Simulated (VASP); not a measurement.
# Adsorption sites of OH on W(100)

Which site of W(100) does OH prefer, and what does it do to the work function?

Calculated with VASP 6.6.1; RPBE; plane waves and PAW (W), in the first sound run; inputs show where later runs differ.

### 1. The starting structure

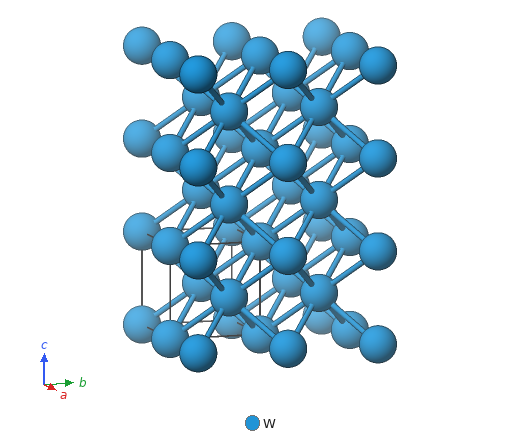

The starting structure, seen slightly off an axis (tungsten blue). 2×2×3 cells are drawn. This picture shows the conventional cell, with its axes. Some periodic images of atoms are drawn too.

### 2. The bulk reference, job relaxation, k-mesh 17×17×17

The bulk crystal is relaxed first, so that the slabs are cut at this functional's lattice.

Input file INCAR:

```
SYSTEM = W
PREC = Accurate
ENCUT = 570
EDIFF = 1E-06
NELM = 120
ISMEAR = 1
SIGMA = 0.15
LREAL = .FALSE.
ALGO = Normal
GGA = RP
NBANDS = 9
LASPH = .TRUE.
LORBIT = 11
LWAVE = .FALSE.
LCHARG = .FALSE.
KPAR = 4
IBRION = 2
NSW = 30
ISIF = 3
EDIFFG = -0.01
POTIM = 0.4
```

Input file POSCAR:

```
W
1.0
   -1.5800000000      1.5800000000      1.5800000000
    1.5800000000     -1.5800000000      1.5800000000
    1.5800000000      1.5800000000     -1.5800000000
W
1
Direct
    0.0000000000      0.0000000000      0.0000000000
```

Input file KPOINTS:

```
Automatic mesh
0
Gamma
17 17 17
0 0 0
```

Potentials, in the order of the species: W (PBE family, release 64).

Launch:

```console
$ mpirun -np 4 vasp_std
```

What it wrote:

```text
[banner, memory and clock lines left out]
running    4 mpi-ranks, on    1 nodes
 distrk:  each k-point on    1 cores,    4 groups
 distr:  one band on    1 cores,    1 groups

 POSCAR found type information on POSCAR W
 POSCAR found :  1 types and       1 ions
|                                                                             |
|               ----> ADVICE to this user running VASP <----                  |
|                                                                             |
|     You enforced a specific xc type in the INCAR file but a different       |
|     [... a line on the potential file left out ...]
|     I HOPE YOU KNOW WHAT YOU ARE DOING!                                     |
|                                                                             |

 LDA part: xc-table for (Slater+PW92), standard interpolation
 POSCAR, INCAR and KPOINTS ok, starting setup
 FFT: planning ... GRIDC
 FFT: planning ... GRID_SOFT
 FFT: planning ... GRID
 WAVECAR not read
 entering main loop
       N       E                     dE             d eps       ncg     rms          rms(c)
DAV:   1     0.118833987182E+02    0.11883E+02   -0.32203E+03  2970   0.628E+02
DAV:   2    -0.125832741367E+02   -0.24467E+02   -0.23509E+02  3487   0.140E+02
DAV:   3    -0.130847522227E+02   -0.50148E+00   -0.49826E+00  3413   0.160E+01
DAV:   4    -0.130863412948E+02   -0.15891E-02   -0.15889E-02  3417   0.996E-01
DAV:   5    -0.130863451005E+02   -0.38057E-05   -0.38061E-05  3479   0.438E-02    0.195E+01
DAV:   6    -0.126386530492E+02    0.44769E+00   -0.31701E-01  3272   0.365E+00    0.976E+00
DAV:   7    -0.124530566420E+02    0.18560E+00   -0.42011E-01  3416   0.404E+00    0.354E-01
DAV:   8    -0.124518615337E+02    0.11951E-02   -0.25631E-03  3230   0.398E-01    0.174E-01
DAV:   9    -0.124517424016E+02    0.11913E-03   -0.23551E-04  3513   0.805E-02    0.321E-02
DAV:  10    -0.124517379107E+02    0.44909E-05   -0.32581E-05  3464   0.406E-02    0.237E-02
DAV:  11    -0.124517366064E+02    0.13043E-05   -0.91287E-07  1961   0.894E-03    0.438E-03
DAV:  12    -0.124517365695E+02    0.36896E-07   -0.39291E-08  1613   0.240E-03
   1 F= -.12451737E+02 E0= -.12451628E+02  d E =-.124517E+02
 curvature:   0.00 expect dE= 0.000E+00 dE for cont linesearch  0.000E+00
 trial: gam= 0.00000 g(F)=  0.172E-64 g(S)=  0.575E-01 ort = 0.000E+00 (trialstep = 0.100E+01)
 search vector abs. value=  0.575E-01
 bond charge predicted
       N       E                     dE             d eps       ncg     rms          rms(c)
DAV:   1    -0.124538851702E+02   -0.21486E-02   -0.22082E+00  2991   0.104E+01    0.424E+00
DAV:   2    -0.124195409881E+02    0.34344E-01   -0.39221E-02  3276   0.150E+00    0.181E+00
DAV:   3    -0.124099625223E+02    0.95785E-02   -0.26148E-02  3688   0.980E-01    0.552E-02
DAV:   4    -0.124099971240E+02   -0.34602E-04   -0.20283E-04  3313   0.921E-02    0.205E-02
DAV:   5    -0.124100474918E+02   -0.50368E-04   -0.13364E-04  3306   0.523E-02    0.746E-03
DAV:   6    -0.124100483295E+02   -0.83771E-06   -0.17705E-06  3241   0.104E-02
   2 F= -.12410048E+02 E0= -.12410051E+02  d E =0.416882E-01
[...]
3 F= -.12459556E+02 E0= -.12459517E+02  d E =-.781973E-02
 curvature:  -0.15 expect dE=-0.244E-05 dE for cont linesearch -0.244E-05
 ZBRENT: interpolating
 opt :   0.2761  next Energy=   -12.459559 (dE=-0.782E-02)
 bond charge predicted
       N       E                     dE             d eps       ncg     rms          rms(c)
DAV:   1    -0.124595597702E+02   -0.32381E-05   -0.71166E-05  3040   0.609E-02    0.246E-02
DAV:   2    -0.124595591997E+02    0.57043E-06   -0.99790E-07  2424   0.747E-03
   4 F= -.12459559E+02 E0= -.12459519E+02  d E =-.782263E-02
 curvature:  -0.14 expect dE=-0.348E-07 dE for cont linesearch -0.348E-07
 trial: gam= 0.00000 g(F)=  0.147E-65 g(S)=  0.251E-06 ort =-0.120E-03 (trialstep = 0.855E+00)
 search vector abs. value=  0.251E-06
 reached required accuracy - stopping structural energy minimisation
```

Run time: 15 s. Hardware: 4 MPI ranks of Intel Xeon Platinum 8259CL at 2.50GHz (Skylake/Cascade Lake), shared host; peak memory 0.63 GiB; 55 s of CPU time.

The logs omit lines about the potential files and the build; timing stands in the text.

OUTCAR, selected parts (step 2):

```text
ion  position               nearest neighbor table
   1  0.000  0.000  0.000-

  LATTYP: Found a body centered cubic cell.
 ALAT       =     3.1600000000

 Subroutine GETGRP returns: Found 48 space group operations
 (whereof 48 operations were pure point group operations)

The static configuration has the point symmetry O_h .

 Found    165 irreducible k-points:

   k-points           NKPTS =    165   k-points in BZ     NKDIM =    165   number of bands    NBANDS=      9

   dimension x,y,z NGX =    24 NGY =   24 NGZ =   24
   dimension x,y,z NGXF=    48 NGYF=   48 NGZF=   48

   ENCUT  =  570.0 eV  41.89 Ry    6.47 a.u.   5.33  5.33  5.33*2*pi/ulx,y,z

   NELECT =       6.0000    total number of electrons

 k-points in reciprocal lattice and weights: Automatic mesh
   0.00000000  0.00000000  0.00000000       0.000
   0.05882353  0.00000000  0.00000000       0.002
   0.11764706  0.00000000  0.00000000       0.002
   0.17647059  0.00000000  0.00000000       0.002
   0.23529412  0.00000000  0.00000000       0.002
   0.29411765  0.00000000  0.00000000       0.002
   0.35294118  0.00000000  0.00000000       0.002
   0.41176471  0.00000000  0.00000000       0.002
   0.47058824  0.00000000  0.00000000       0.002
[...]
-0.47058824 -0.47058824  0.41176471       0.002
  -0.47058824  0.47058824  0.47058824       0.001

 average (electrostatic) potential at core
       1 -38.2128

 E-fermi :   7.7331

 k-point     1 :       0.0000    0.0000    0.0000
  band No.  band energies     occupation
      1      -1.8069      2.00000
      2       6.4846      2.00000
      3       6.4846      2.00000
      4       6.4846      2.00000
      5       9.8992     -0.00000
      6       9.8992     -0.00000
      7      22.8259      0.00000
      8      22.8259      0.00000
      9      22.8259      0.00000

 k-point     2 :       0.0588    0.0000    0.0000
  band No.  band energies     occupation
      1      -1.6469      2.00000
      2       6.3863      2.00000
      3       6.4634      2.00000
      4       6.6427      2.00000
      5       9.7445     -0.00000
      6       9.9016     -0.00000
      7      22.9624      0.00000
      8      23.1053      0.00000
      9      23.2131      0.00000

 k-point     3 :       0.1176    0.0000    0.0000
  band No.  band energies     occupation
      1      -1.1848      2.00000
      2       6.1167      2.00000
      3       6.3680      2.00000
      4       7.1119      2.00000
      5       9.4234     -0.00000
      6       9.9173     -0.00000
      7      23.2864      0.00000
      8      23.9157      0.00000
      9      24.1647      0.00000

  Total       -0.0014730     -0.0014730     -0.0014730     -0.0000000      0.0000000      0.0000000
  in kB       -0.1462646     -0.1462646     -0.1462646     -0.0000000      0.0000000      0.0000000
  external PRESSURE =      -0.1462646 kB  Pullay stress =       0.0000000 kB

  energy-cutoff  :      570.00
  volume of cell :       16.14
      direct lattice vectors                 reciprocal lattice vectors
    -1.591859435  1.591859435  1.591859435     0.000000000  0.314098085  0.314098085
     1.591859435 -1.591859435  1.591859435     0.314098085  0.000000000  0.314098085
     1.591859435  1.591859435 -1.591859435     0.314098085  0.314098085  0.000000000

 POSITION                                       TOTAL-FORCE (eV/Angst)
 -----------------------------------------------------------------------------------
      0.00000     -0.00000      0.00000         0.000000      0.000000      0.000000
 -----------------------------------------------------------------------------------
    total drift:                                0.000000      0.000000      0.000000

  FREE ENERGIE OF THE ION-ELECTRON SYSTEM (eV)
  ---------------------------------------------------
  free  energy   TOTEN  =       -12.4595591997 eV

  energy  without entropy=      -12.4594384620  energy(sigma->0) =      -12.45951895

 reached required accuracy - stopping structural energy minimisation

 total charge
# of ion       s       p       d       tot
------------------------------------------
    1        0.673   0.716   4.086   5.476

[... 3 further parts left out ...]
```

The PAW data sets were made with PBE, which is usual practice but a small mismatch for other functionals. The data set W keeps the semicore shell frozen, which is cheaper and a little less accurate. The run keeps the 48 symmetry operations of its start, so it cannot find a distortion of lower symmetry.

The steps of the relaxation:

```csv
step,energy less that of the first step (eV),largest force (eV/Å),pressure (GPa),volume (Å³)
1,0.0000,0.0000,7.15,15.78
2,0.0417,0.0000,-15.62,17.10
3,-0.0078,0.0000,-0.12,16.14
4,-0.0078,0.0000,-0.01,16.14
```

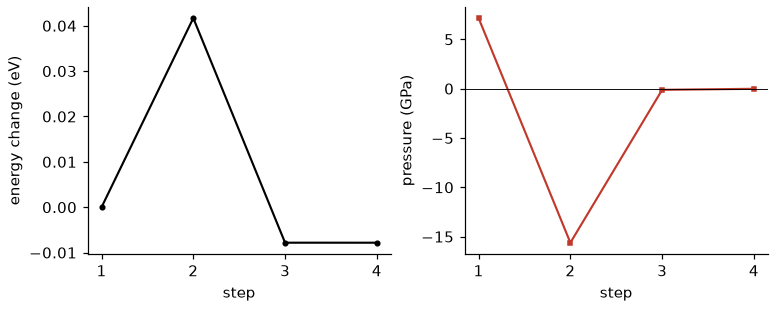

Energy and pressure along the relaxation.

```csv
"conventional cell, symmetrised",before,after,change
a (Å),3.160,3.184,+0.8 %
b (Å),3.160,3.184,+0.8 %
c (Å),3.160,3.184,+0.8 %
volume (Å³/atom),15.78,16.14,+2.3 %
```

The relaxed structure:

```xyz
1
Lattice="-1.5919 1.5919 1.5919 1.5919 -1.5919 1.5919 1.5919 1.5919 -1.5919" Properties=species:S:1:pos:R:3 pbc="T T T"
W     0.0000    0.0000    0.0000
```

Numbers from this step:

* electronic cycles: 26
* electrons: 6
* free energy (TOTEN): -12.46 eV
* Fermi energy: 7.733 eV
* metallic: yes

The run ended after 4 ionic steps, 0.008 eV below its first step, once forces and stress met EDIFFG = -0.01.

Energy at zero smearing: -12.45952 eV.

### 3. The bulk reference, job self-consistent run, k-mesh 20×20×20

Input file INCAR:

```
SYSTEM = W
PREC = Normal
ENCUT = 440
EDIFF = 1E-06
NELM = 120
ISMEAR = 1
SIGMA = 0.15
LREAL = .FALSE.
ALGO = Fast
GGA = RP
NBANDS = 9
LASPH = .TRUE.
LORBIT = 11
LWAVE = .FALSE.
LCHARG = .FALSE.
KPAR = 4
```

Input file POSCAR:

```
W
1.0
   -1.5918594347      1.5918594347      1.5918594347
    1.5918594347     -1.5918594347      1.5918594347
    1.5918594347      1.5918594347     -1.5918594347
W
1
Direct
    0.0000000000      0.0000000000      0.0000000000
```

Input file KPOINTS:

```
Automatic mesh
0
Gamma
20 20 20
0 0 0
```

Launch:

```console
$ mpirun -np 4 vasp_std
```

What it wrote:

```text
[banner, memory and clock lines left out]
running    4 mpi-ranks, on    1 nodes
[...]
[... a notice as in an earlier step ...]

 LDA part: xc-table for (Slater+PW92), standard interpolation
 POSCAR, INCAR and KPOINTS ok, starting setup
[...]
entering main loop
       N       E                     dE             d eps       ncg     rms          rms(c)
DAV:   1     0.530834955395E+01    0.53083E+01   -0.26385E+03  4624   0.491E+02
DAV:   2    -0.127619562119E+02   -0.18070E+02   -0.17287E+02  5356   0.120E+02
DAV:   3    -0.131179066023E+02   -0.35595E+00   -0.35222E+00  5326   0.132E+01
DAV:   4    -0.131188526207E+02   -0.94602E-03   -0.94596E-03  5363   0.765E-01
[...]
RMM:  12    -0.124625918754E+02   -0.20104E-05   -0.15613E-05  5164   0.245E-02    0.736E-02
RMM:  13    -0.124625900991E+02    0.17763E-05   -0.18605E-06  4375   0.106E-02    0.854E-03
RMM:  14    -0.124625902045E+02   -0.10544E-06   -0.18151E-07  3058   0.394E-03
   1 F= -.12462590E+02 E0= -.12462797E+02  d E =0.620104E-03
```

Elapsed: 4.4 s, on 4 MPI ranks; peak memory 0.5 GiB; 15 s of CPU time.

OUTCAR, selected parts (step 3):

```text
  Total       -0.0166313     -0.0166313     -0.0166313     -0.0000000      0.0000000     -0.0000000
  in kB       -1.6514397     -1.6514397     -1.6514397     -0.0000000      0.0000000     -0.0000000
  external PRESSURE =      -1.6514397 kB  Pullay stress =       0.0000000 kB

 POSITION                                       TOTAL-FORCE (eV/Angst)
 -----------------------------------------------------------------------------------
      0.00000      0.00000      0.00000         0.000000      0.000000      0.000000
 -----------------------------------------------------------------------------------
    total drift:                               -0.000000     -0.000000     -0.000000

  FREE ENERGIE OF THE ION-ELECTRON SYSTEM (eV)
  ---------------------------------------------------
  free  energy   TOTEN  =       -12.4625902045 eV

  energy  without entropy=      -12.4632103083  energy(sigma->0) =      -12.46279691

[... 3 further parts left out ...]
[key lines of the parts left out:]
E-fermi :   7.7741
```

Numbers from this step:

- electronic cycles: 14
- energy at zero smearing: -12.46 eV
- Fermi energy: 7.774 eV

Energy at zero smearing: -12.46280 eV.

The run ends at a pressure of -0.17 GPa.

(Part 1 of 6 ends here.)

[Lines on the potential files, build, host, timing and source positions are cut from VASP's logs without a mark.]

[Logs are printed without paths, hosts, clocks, repeated set-up lines and the standing remarks that a program may print on its own settings, such as how far it seeks lower states.]

[Hosts, paths, dates, database ids (printed as entryN), source tags and the programs' standing remarks are cut or masked in the printed files.]

[Runs that stopped without an error message from VASP are left out.]

[In band tables of VASP the shares of atoms and orbitals are scaled to a sum of 1 inside the atoms' spheres.]
